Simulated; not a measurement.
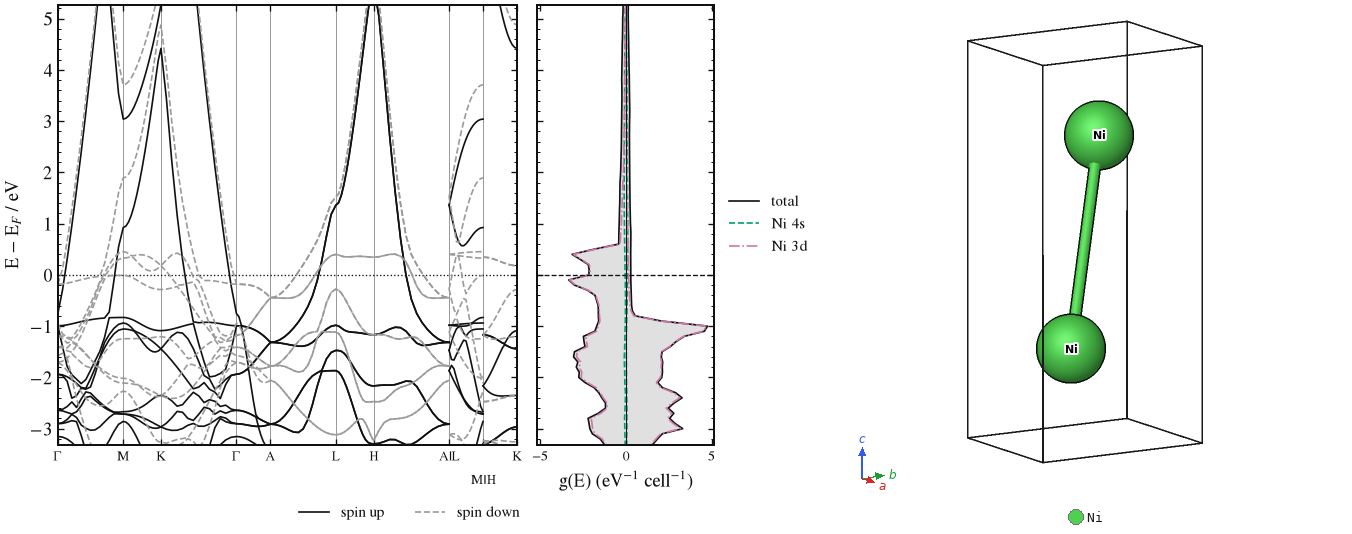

Band structure and density of states, beside the structure. Energies are counted from the Fermi level. The partial curves are projected on Löwdin-orthogonalised atomic shells; they sum to less than the total at higher energies, where shells without a projector contribute. Spin-down states are drawn negative.

System: Ni, space group P6_3/mmc, 2 atoms in the cell, hcp type.

```cif
data_structure
_symmetry_space_group_name_H-M 'P 1'
_symmetry_Int_Tables_number 1
_cell_length_a 2.4459
_cell_length_b 2.4459
_cell_length_c 4.0774
_cell_angle_alpha 90.000
_cell_angle_beta 90.000
_cell_angle_gamma 120.000
_cell_volume 21.13
loop_
_atom_site_label
_atom_site_type_symbol
_atom_site_fract_x
_atom_site_fract_y
_atom_site_fract_z
_atom_site_occupancy
Ni1 Ni 0.33333 0.66667 0.75000 1
Ni2 Ni 0.66667 0.33333 0.25000 1
```

Level of theory: DFT r2SCAN, scalar-relativistic, plane waves, PAW, spin-polarised, 20×20×10 k mesh, 600 eV cutoff.

> Does this material conduct, going by its bands?

A metal: 2 spin-up and 5 spin-down bands cross the Fermi level along this path.

> What do the unequal spin channels mean for the moment?

The two spin channels differ: the cell has a net moment of 1.4 μB, with spin up in the majority.

> Which states dominate at the Fermi level?

By projected weight, the states within 0.3 eV of the Fermi level are Ni 3d almost alone.

> How spin-polarised are the states at the Fermi level?

At the Fermi level spin up gives about 0.29 and spin down about 2.6 states per eV, a polarisation (up − down)/(up + down) of about −0.8.

The run behind this (2 atoms in its input, 2 SCF iterations) took 72 s of wall time on 2 threads (processor not recorded). The program was a development build.
